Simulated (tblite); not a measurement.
**Geometry relaxation, with input and output: C$_{5}$H$_{6}$AlFO$_{3}$ (part 1 of 2)**

C$_{5}$H$_{6}$AlFO$_{3}$, computed with GFN2-xTB geometry optimisation, gas phase (tblite 0.8.0).

It belongs to a series of runs on one base structure; here: O inserted into a C-C bond.

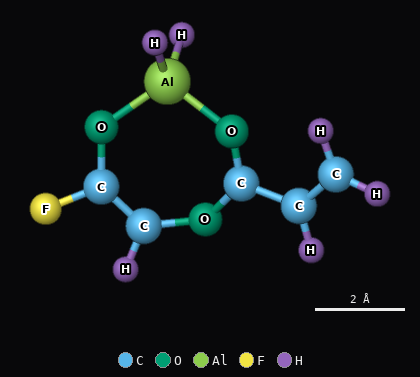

Figure 1. The input geometry (ball-and-stick view, seen at a tilt). Sticks mark near contacts. Bond lengths as drawn: Al–H 1.59 to 1.61 Å, Al–O 1.85 to 1.86 Å, C–C 1.33 to 1.45 Å, C–F 1.35 Å, C–H 1.07 to 1.08 Å and C–O 1.26 to 1.40 Å.

**Results in brief**

- outcome: converged
- total energy: −866.5397 eV
- hardware: 1 CPU thread, shared host
- wall time: 0.52 s
- peak memory: 0.18 GiB

**Input file**
```
{"job": {"kind": "relax", "xc": "GFN2-xTB", "basis": "xTB"}, "charge": 0, "multiplicity": 1}
C      3.058700    -0.091900     0.141800
C      2.040600    -0.868700    -0.246300
C      0.666900    -0.395800    -0.292200
O      0.565200     0.818500     0.040100
Al    -0.908600     1.930600     0.174900
O     -2.433500     0.880100     0.337200
C     -2.510000    -0.489800     0.169100
F     -3.717500    -0.983700     0.531100
C     -1.654400    -1.408900    -0.254000
O     -0.334000    -1.277500    -0.697600
H      2.800000     0.916800     0.404500
H      4.047000    -0.508200     0.166300
H      2.240800    -1.898400    -0.502500
H     -0.784500     2.943000     1.400300
H     -0.993900     2.844800    -1.148900
H     -2.090300    -2.401800    -0.235200
```

The first line tells a small driver script what to run in tblite; the rest is the geometry in Å.

Command:
```bash
OMP_NUM_THREADS=1 python <driver script> task.json out
```

**The program's output**
```
step      E/eV     max force
  0    -865.15341    4.388
  1    -865.62708    1.844
  2    -865.87724    1.952
  3    -866.09677    1.583
  4    -866.24275    0.903
  5    -866.29498    0.595
  6    -866.35314    0.611
  7    -866.39068    0.460
  8    -866.41485    0.337
  9    -866.42565    0.218
 10    -866.43544    0.233
 11    -866.44377    0.301
 12    -866.45093    0.234
 13    -866.45711    0.207
 14    -866.46333    0.185
 15    -866.46970    0.223
 16    -866.47580    0.214
 17    -866.48155    0.191
 18    -866.48721    0.164
 19    -866.49292    0.167
 20    -866.49797    0.170
 21    -866.50176    0.119
 22    -866.50461    0.116
 23    -866.50676    0.113
 24    -866.50850    0.104
 25    -866.51007    0.096
 26    -866.51152    0.100
 27    -866.51322    0.125
 28    -866.51538    0.129
 29    -866.51747    0.095
 30    -866.51873    0.062
 31    -866.51937    0.058
 32    -866.51987    0.059
 33    -866.52048    0.071
 34    -866.52119    0.072
 35    -866.52179    0.061
 36    -866.52225    0.055
 37    -866.52277    0.063
 38    -866.52349    0.079
 39    -866.52429    0.084
 40    -866.52491    0.061
 41    -866.52534    0.047
 42    -866.52573    0.045
 43    -866.52622    0.062
 44    -866.52686    0.077
 45    -866.52766    0.086
 46    -866.52869    0.101
 47    -866.53009    0.094
 48    -866.53183    0.101
 49    -866.53348    0.103
 50    -866.53473    0.102
 51    -866.53569    0.091
 52    -866.53646    0.070
 53    -866.53705    0.064
 54    -866.53748    0.054
 55    -866.53778    0.048
 56    -866.53806    0.054
 57    -866.53834    0.051
 58    -866.53858    0.032
 59    -866.53874    0.027
 60    -866.53886    0.029
 61    -866.53895    0.032
 62    -866.53902    0.024
 63    -866.53905    0.013
 64    -866.53908    0.012
 65    -866.53911    0.019
 66    -866.53915    0.027
 67    -866.53921    0.028
 68    -866.53927    0.022
 69    -866.53933    0.019
 70    -866.53938    0.017
 71    -866.53943    0.025
 72    -866.53948    0.022
 73    -866.53954    0.019
 74    -866.53958    0.021
 75    -866.53963    0.023
 76    -866.53967    0.026
 77    -866.53971    0.018
 78    -866.53973    0.010
 79    -866.53974    0.008
```

**Trajectory as extended XYZ (Å, eV, eV/Å), 30 of the 80 frames kept, from step=0 to step=79**
```
16
Properties=species:S:1:pos:R:3:forces:R:3 step=0 energy=-865.15341
C     3.0587   -0.0919    0.1418   -0.7460  -0.1960  -0.2070
C     2.0406   -0.8687   -0.2463    0.0510  -1.2330  -0.5640
C     0.6669   -0.3958   -0.2922   -0.9710  -0.4570  -0.2730
O     0.5652    0.8185    0.0401   -1.9880  -0.4390  -0.2480
Al   -0.9086    1.9306    0.1749   -1.3190   1.3490   0.0820
O    -2.4335    0.8801    0.3372    1.3600  -3.2070  -0.7530
C    -2.5100   -0.4898    0.1691   -0.8590   4.2050   0.9120
F    -3.7175   -0.9837    0.5311    0.2700   0.2770  -0.0650
C    -1.6544   -1.4089   -0.2540    1.0100   0.1060  -0.3750
O    -0.3340   -1.2775   -0.6976    1.6510   1.0480   1.6100
H     2.8000    0.9168    0.4045    0.5420   0.2320   0.1180
H     4.0470   -0.5082    0.1663    0.1040   0.2950   0.1610
H     2.2408   -1.8984   -0.5025   -0.2020  -0.1320  -0.1260
H    -0.7845    2.9430    1.4003    0.1750  -0.8620  -0.0390
H    -0.9939    2.8448   -1.1489    0.1890  -0.8270   0.1760
H    -2.0903   -2.4018   -0.2352    0.7320  -0.1590  -0.4100
16
Properties=species:S:1:pos:R:3:forces:R:3 step=3 energy=-866.09677
C     3.0233   -0.1087    0.1283    0.0520   0.0100  -0.0560
C     2.0307   -0.9030   -0.2748   -0.0930   0.2770  -0.0820
C     0.6410   -0.4044   -0.2978    0.2740   0.6440   0.3970
O     0.4342    0.7943    0.0278   -0.6430   0.1960   0.0010
Al   -0.9681    2.0105    0.1767   -0.2800  -0.0270  -0.0450
O    -2.3539    0.8207    0.3097    0.3980   0.8960   0.0070
C    -2.4962   -0.4271    0.1760   -0.1170   0.0000   0.1310
F    -3.7076   -0.9573    0.5293    0.1710   0.4460  -0.0970
C    -1.6421   -1.3624   -0.2540    0.7510  -0.7930  -0.2530
O    -0.2726   -1.2523   -0.5980   -0.7970  -1.3180   0.3660
H     2.8320    0.9223    0.4082    0.1180  -0.2370  -0.0910
H     4.0400   -0.4843    0.1769   -0.2660   0.1860   0.0660
H     2.2298   -1.9292   -0.5175   -0.2410  -0.2080  -0.1840
H    -0.7777    2.8882    1.4055    0.0460  -0.2850   0.4090
H    -0.9886    2.7923   -1.1433   -0.0520  -0.2650  -0.2870
H    -2.0319   -2.3905   -0.2645    0.6800   0.4760  -0.2830
16
Properties=species:S:1:pos:R:3:forces:R:3 step=5 energy=-866.29498
C     3.0126   -0.1137    0.1200   -0.1740  -0.1370  -0.1460
C     2.0172   -0.9055   -0.2928    0.0530   0.4570   0.1700
C     0.6317   -0.3884   -0.2833   -0.3300  -0.1070   0.1780
O     0.3435    0.7944    0.0216    0.2750   0.0150  -0.1000
Al   -1.0074    2.0450    0.1757    0.0280  -0.2950   0.0140
O    -2.3022    0.8434    0.2989   -0.3730  -0.0580   0.0510
C    -2.4766   -0.4195    0.1765    0.2850   0.4620   0.0420
F    -3.6950   -0.9196    0.5234    0.1850   0.4210  -0.1580
C    -1.6166   -1.3585   -0.2565    0.1210  -0.1210   0.1310
O    -0.2660   -1.3005   -0.5305    0.3250  -0.4880   0.1030
H     2.8516    0.9128    0.4049   -0.1400   0.0050  -0.0520
H     4.0244   -0.4650    0.1851    0.0970  -0.1120  -0.0050
H     2.2098   -1.9499   -0.5338   -0.3770   0.3550  -0.0710
H    -0.7723    2.8480    1.4316    0.0390  -0.0860   0.4530
H    -0.9895    2.7549   -1.1585   -0.0710  -0.0050  -0.4420
H    -1.9727   -2.3689   -0.2937    0.0560  -0.3060  -0.1690
16
Properties=species:S:1:pos:R:3:forces:R:3 step=8 energy=-866.41485
C     3.0090   -0.1128    0.1092    0.0800   0.1240   0.0500
C     1.9980   -0.8777   -0.2905    0.0610  -0.0260   0.0770
C     0.6100   -0.3988   -0.2596    0.2700   0.0740  -0.0070
O     0.3185    0.7935    0.0072   -0.0300  -0.2080  -0.0830
Al   -1.0164    2.0427    0.1754    0.2550   0.1750  -0.0380
O    -2.3140    0.8667    0.3008    0.0410  -0.0140  -0.0160
C    -2.4329   -0.3945    0.1752    0.0220  -0.1050  -0.0640
F    -3.6691   -0.8547    0.5004   -0.0340  -0.0290  -0.1510
C    -1.5930   -1.3714   -0.2405   -0.0160  -0.0140   0.1430
O    -0.2340   -1.3636   -0.4766   -0.0740   0.2640   0.1960
H     2.8456    0.9092    0.3974   -0.0810   0.1500   0.0190
H     4.0218   -0.4680    0.1861   -0.0320  -0.0990  -0.1080
H     2.1545   -1.9163   -0.5504   -0.1730   0.0790  -0.0720
H    -0.7666    2.8109    1.4914   -0.0240  -0.2330  -0.0040
H    -0.9994    2.7304   -1.2106   -0.0650  -0.1190   0.0290
H    -1.9397   -2.3868   -0.3264   -0.2010  -0.0180   0.0280
16
Properties=species:S:1:pos:R:3:forces:R:3 step=11 energy=-866.44377
C     3.0140   -0.1002    0.1108    0.0320   0.0390   0.0200
C     2.0034   -0.8691   -0.2811   -0.0120   0.0080  -0.0280
C     0.6229   -0.3988   -0.2529   -0.1510   0.0250   0.0610
O     0.3099    0.7871   -0.0037    0.0750   0.2910   0.0080
Al   -0.9939    2.0530    0.1707    0.0040  -0.1820  -0.0290
O    -2.3079    0.8705    0.2984    0.1820   0.0130  -0.0330
C    -2.4234   -0.3900    0.1704   -0.1160   0.0570   0.0080
F    -3.6677   -0.8411    0.4752   -0.1140  -0.0780  -0.1360
C    -1.5866   -1.3787   -0.2201    0.0040   0.0030   0.0660
O    -0.2280   -1.3616   -0.4416    0.0330  -0.1530   0.0400
H     2.8362    0.9237    0.3974    0.0420   0.0040   0.0130
H     4.0191   -0.4785    0.1741    0.0110   0.0520  -0.0600
H     2.1218   -1.9017   -0.5638    0.0620  -0.0790  -0.0290
H    -0.7666    2.7740    1.5093    0.0250  -0.1250   0.0040
H    -1.0092    2.7111   -1.2231   -0.0200  -0.0210   0.0190
H    -1.9518   -2.3906   -0.3313   -0.0560   0.1460   0.0780
16
Properties=species:S:1:pos:R:3:forces:R:3 step=14 energy=-866.46333
C     3.0174   -0.0891    0.1122   -0.0970  -0.1070  -0.0860
C     2.0050   -0.8614   -0.2770   -0.0940   0.0020  -0.0380
C     0.6206   -0.3912   -0.2397    0.0360  -0.0480   0.0250
O     0.3193    0.8060   -0.0145    0.1610  -0.0780  -0.0470
Al   -0.9745    2.0417    0.1638   -0.1230  -0.0200   0.0200
O    -2.2847    0.8706    0.2931   -0.1420  -0.0610   0.0340
C    -2.4287   -0.3851    0.1654    0.0320  -0.0350  -0.0160
F    -3.6824   -0.8403    0.4349   -0.0180   0.1160  -0.1260
C    -1.5840   -1.3794   -0.1944   -0.0330   0.0510   0.0010
O    -0.2237   -1.3677   -0.4059   -0.0350   0.1160   0.1120
H     2.8357    0.9360    0.4001    0.0900  -0.0930   0.0140
H     4.0198   -0.4783    0.1557    0.0230   0.1290  -0.0240
H     2.1078   -1.8968   -0.5760    0.1290   0.0990   0.0640
H    -0.7631    2.7269    1.5207    0.0520  -0.0680   0.0100
H    -1.0195    2.6936   -1.2279    0.0060   0.0260  -0.0090
H    -1.9726   -2.3764   -0.3220    0.0130  -0.0290   0.0670
16
Properties=species:S:1:pos:R:3:forces:R:3 step=16 energy=-866.47580
C     3.0140   -0.0893    0.1069    0.0290   0.0040  -0.0510
C     1.9983   -0.8575   -0.2785    0.0940  -0.0510   0.0130
C     0.6184   -0.3884   -0.2281    0.1400   0.0010  -0.0350
O     0.3420    0.8184   -0.0243   -0.0450  -0.1270  -0.0260
Al   -0.9730    2.0274    0.1606   -0.0620   0.1330   0.0130
O    -2.2797    0.8674    0.2927   -0.1930   0.0650   0.0660
C    -2.4337   -0.3839    0.1617   -0.0140  -0.0670  -0.0260
F    -3.6961   -0.8324    0.3969   -0.0250   0.1280  -0.0970
C    -1.5849   -1.3771   -0.1782   -0.0640  -0.0290  -0.0240
O    -0.2252   -1.3667   -0.3763   -0.0650   0.1380   0.1090
H     2.8439    0.9346    0.4032    0.0260  -0.0610   0.0160
H     4.0220   -0.4659    0.1409   -0.0150   0.0600  -0.0470
H     2.1131   -1.8880   -0.5782    0.0840  -0.0190   0.0230
H    -0.7558    2.6913    1.5281    0.0480  -0.0520   0.0000
H    -1.0256    2.6861   -1.2307    0.0070   0.0130   0.0220
H    -1.9854   -2.3670   -0.3081    0.0570  -0.1370   0.0440
16
Properties=species:S:1:pos:R:3:forces:R:3 step=19 energy=-866.49292
C     3.0156   -0.0863    0.0925    0.1270   0.0750   0.0220
C     2.0014   -0.8582   -0.2794    0.0910  -0.0200   0.0380
C     0.6256   -0.3847   -0.2132   -0.0670   0.0010   0.0100
O     0.3554    0.8264   -0.0431   -0.1430   0.0460  -0.0080
Al   -0.9810    2.0240    0.1574    0.0250  -0.0390   0.0140
O    -2.2910    0.8719    0.2991   -0.0170   0.0560   0.0180
C    -2.4437   -0.3796    0.1532   -0.1170   0.0960  -0.0220
F    -3.7215   -0.8004    0.3253   -0.1170  -0.0270  -0.0610
C    -1.5917   -1.3775   -0.1555   -0.0310   0.0030   0.0190
O    -0.2278   -1.3594   -0.3113    0.0320  -0.1340  -0.0380
H     2.8575    0.9287    0.4100   -0.0870   0.0900   0.0170
H     4.0267   -0.4421    0.1119    0.1260  -0.0810  -0.0740
H     2.1272   -1.8829   -0.5823    0.0340  -0.1250  -0.0180
H    -0.7373    2.6271    1.5446    0.0430   0.0420   0.0140
H    -1.0343    2.6732   -1.2354    0.0000   0.0660   0.0250
H    -1.9887   -2.3714   -0.2853    0.1010  -0.0470   0.0430
16
Properties=species:S:1:pos:R:3:forces:R:3 step=22 energy=-866.50461
C     3.0296   -0.0792    0.0843   -0.0250  -0.0370   0.0080
C     2.0144   -0.8614   -0.2746   -0.0530   0.0400   0.0320
C     0.6284   -0.3858   -0.2042   -0.0130  -0.0880   0.0390
O     0.3495    0.8277   -0.0568   -0.0310  -0.0950  -0.0290
Al   -0.9850    2.0198    0.1584    0.0120  -0.0500   0.0150
O    -2.3074    0.8794    0.3066    0.0230  -0.0480  -0.0420
C    -2.4638   -0.3715    0.1437    0.0080  -0.0100  -0.0270
F    -3.7514   -0.7830    0.2717   -0.0030  -0.0370  -0.0570
C    -1.6026   -1.3748   -0.1401    0.0370   0.0510   0.0340
O    -0.2301   -1.3616   -0.2765   -0.0010  -0.0460  -0.0240
H     2.8569    0.9324    0.4158   -0.0090  -0.0160  -0.0410
H     4.0448   -0.4341    0.0836    0.0140   0.0070  -0.0460
H     2.1452   -1.8909   -0.5829   -0.0220   0.1040   0.0460
H    -0.7190    2.5958    1.5537    0.0330   0.0650   0.0090
H    -1.0388    2.6771   -1.2317   -0.0050   0.0650   0.0450
H    -1.9782   -2.3809   -0.2623    0.0350   0.0940   0.0390
16
Properties=species:S:1:pos:R:3:forces:R:3 step=25 energy=-866.51007
C     3.0340   -0.0790    0.0836   -0.0330   0.0130  -0.0120
C     2.0149   -0.8592   -0.2676    0.0000  -0.0250   0.0220
C     0.6270   -0.3964   -0.1975    0.0220   0.0060  -0.0050
O     0.3410    0.8168   -0.0635   -0.0250  -0.0300   0.0140
Al   -0.9837    2.0127    0.1614    0.0100   0.0600   0.0170
O    -2.3128    0.8791    0.3042   -0.0320   0.0300  -0.0260
C    -2.4712   -0.3699    0.1371    0.0540  -0.0320  -0.0160
F    -3.7611   -0.7838    0.2482    0.0820  -0.0120  -0.0490
C    -1.6020   -1.3696   -0.1325    0.0160  -0.0380  -0.0080
O    -0.2306   -1.3708   -0.2724    0.0100   0.0060   0.0420
H     2.8543    0.9325    0.4122    0.0460  -0.0100  -0.0220
H     4.0525   -0.4321    0.0679   -0.0830   0.0430  -0.0230
H     2.1493   -1.8845   -0.5769   -0.0140  -0.0230   0.0160
H    -0.7085    2.5984    1.5561    0.0190   0.0140  -0.0300
H    -1.0405    2.6897   -1.2226   -0.0030   0.0260   0.0670
H    -1.9701   -2.3752   -0.2492   -0.0700  -0.0290   0.0140
16
Properties=species:S:1:pos:R:3:forces:R:3 step=27 energy=-866.51322
C     3.0332   -0.0771    0.0800   -0.0050   0.0430  -0.0220
C     2.0139   -0.8587   -0.2612    0.0080  -0.0410  -0.0030
C     0.6276   -0.4026   -0.1898   -0.0510   0.0400   0.0030
O     0.3333    0.8091   -0.0703   -0.0070   0.0780   0.0360
Al   -0.9822    2.0126    0.1640   -0.0070   0.0100   0.0210
O    -2.3166    0.8808    0.2996   -0.0130   0.0390  -0.0170
C    -2.4711   -0.3686    0.1301    0.0450   0.0450  -0.0130
F    -3.7631   -0.7802    0.2163    0.0670  -0.0300  -0.0310
C    -1.5993   -1.3693   -0.1230   -0.0130  -0.0610  -0.0190
O    -0.2285   -1.3777   -0.2526    0.0180  -0.0560   0.0310
H     2.8584    0.9325    0.4086    0.0110   0.0770   0.0100
H     4.0507   -0.4240    0.0508   -0.0010  -0.0050  -0.0160
H     2.1490   -1.8801   -0.5735    0.0050  -0.1250  -0.0010
H    -0.6974    2.5886    1.5597    0.0170   0.0190  -0.0170
H    -1.0440    2.6961   -1.2128    0.0010   0.0430   0.0350
H    -1.9717   -2.3725   -0.2374   -0.0750  -0.0740   0.0030
16
Properties=species:S:1:pos:R:3:forces:R:3 step=30 energy=-866.51873
C     3.0305   -0.0695    0.0706    0.0070   0.0130  -0.0370
C     2.0129   -0.8632   -0.2497   -0.0030   0.0090  -0.0360
C     0.6241   -0.4119   -0.1763   -0.0190  -0.0120   0.0240
O     0.3199    0.7997   -0.0764    0.0340   0.0230   0.0350
Al   -0.9807    2.0133    0.1721   -0.0290  -0.0170  -0.0070
O    -2.3264    0.8870    0.2883    0.0530  -0.0300  -0.0140
C    -2.4652   -0.3640    0.1144   -0.0010   0.0140  -0.0210
F    -3.7574   -0.7818    0.1575   -0.0220  -0.0080   0.0090
C    -1.5969   -1.3756   -0.1100   -0.0160  -0.0140  -0.0090
O    -0.2250   -1.3945   -0.2194   -0.0100  -0.0230   0.0160
H     2.8661    0.9417    0.4016   -0.0430   0.0390  -0.0150
H     4.0480   -0.4108    0.0181    0.0440  -0.0250   0.0070
H     2.1512   -1.8868   -0.5630    0.0000  -0.0270   0.0420
H    -0.6745    2.5820    1.5616    0.0100   0.0180   0.0460
H    -1.0491    2.7194   -1.1869    0.0040   0.0540  -0.0280
H    -1.9850   -2.3761   -0.2140   -0.0090  -0.0140  -0.0130
16
Properties=species:S:1:pos:R:3:forces:R:3 step=33 energy=-866.52048
C     3.0303   -0.0671    0.0658   -0.0010  -0.0070  -0.0150
C     2.0128   -0.8641   -0.2516    0.0100   0.0020   0.0140
C     0.6221   -0.4144   -0.1741    0.0350   0.0030   0.0010
O     0.3221    0.7987   -0.0693    0.0000  -0.0340   0.0230
Al   -0.9825    2.0141    0.1736    0.0300   0.0530   0.0030
O    -2.3229    0.8847    0.2840    0.0130  -0.0180  -0.0170
C    -2.4636   -0.3656    0.1103   -0.0230  -0.0570  -0.0020
F    -3.7554   -0.7871    0.1583   -0.0230   0.0340   0.0040
C    -1.5981   -1.3796   -0.1133    0.0030  -0.0080   0.0000
O    -0.2259   -1.3986   -0.2214    0.0060   0.0290   0.0150
H     2.8616    0.9463    0.3965   -0.0100  -0.0430  -0.0560
H     4.0495   -0.4125    0.0175   -0.0390   0.0280   0.0060
H     2.1519   -1.8923   -0.5540   -0.0050   0.0270   0.0330
H    -0.6720    2.5927    1.5633   -0.0100  -0.0190   0.0030
H    -1.0479    2.7332   -1.1833    0.0030   0.0130   0.0060
H    -1.9898   -2.3795   -0.2139    0.0100  -0.0030  -0.0170
16
Properties=species:S:1:pos:R:3:forces:R:3 step=35 energy=-866.52179
C     3.0303   -0.0645    0.0579   -0.0100  -0.0140   0.0100
C     2.0133   -0.8644   -0.2516   -0.0060  -0.0190   0.0490
C     0.6226   -0.4174   -0.1686   -0.0010   0.0190  -0.0020
O     0.3223    0.7952   -0.0634   -0.0100   0.0110   0.0110
Al   -0.9824    2.0188    0.1753    0.0470   0.0080   0.0120
O    -2.3176    0.8808    0.2777   -0.0110   0.0050  -0.0180
C    -2.4645   -0.3692    0.1044   -0.0060  -0.0160   0.0190
F    -3.7582   -0.7853    0.1480   -0.0010   0.0350  -0.0030
C    -1.5987   -1.3839   -0.1123    0.0000  -0.0110   0.0100
O    -0.2252   -1.4023   -0.2117    0.0000   0.0190  -0.0090
H     2.8574    0.9481    0.3865    0.0030  -0.0110  -0.0600
H     4.0491   -0.4094    0.0122   -0.0190   0.0310  -0.0050
H     2.1519   -1.8948   -0.5429    0.0040  -0.0060   0.0030
H    -0.6671    2.5932    1.5687   -0.0240  -0.0270  -0.0270
H    -1.0480    2.7467   -1.1793    0.0070  -0.0060   0.0310
H    -1.9927   -2.3826   -0.2124    0.0280  -0.0200  -0.0200
16
Properties=species:S:1:pos:R:3:forces:R:3 step=38 energy=-866.52349
C     3.0284   -0.0625    0.0486   -0.0100   0.0020   0.0110
C     2.0120   -0.8682   -0.2431   -0.0180  -0.0180   0.0190
C     0.6220   -0.4198   -0.1592   -0.0300  -0.0100   0.0220
O     0.3210    0.7925   -0.0566    0.0300   0.0290  -0.0090
Al   -0.9765    2.0231    0.1789   -0.0270  -0.0730  -0.0140
O    -2.3129    0.8776    0.2662    0.0140   0.0170  -0.0030
C    -2.4658   -0.3730    0.0980    0.0190   0.0620  -0.0010
F    -3.7629   -0.7770    0.1259    0.0080  -0.0040   0.0050
C    -1.5998   -1.3906   -0.1065   -0.0130   0.0100   0.0080
O    -0.2249   -1.4054   -0.1955   -0.0250  -0.0070  -0.0290
H     2.8534    0.9514    0.3646   -0.0110   0.0650  -0.0300
H     4.0476   -0.3995    0.0000    0.0400  -0.0100  -0.0110
H     2.1526   -1.8992   -0.5281   -0.0090  -0.0360   0.0070
H    -0.6619    2.5855    1.5732   -0.0190  -0.0070   0.0130
H    -1.0477    2.7636   -1.1673    0.0180  -0.0080   0.0220
H    -1.9923   -2.3896   -0.2106    0.0330  -0.0130  -0.0100
```

Hardware: one thread of Arm Neoverse V2. The machine was shared with other jobs.
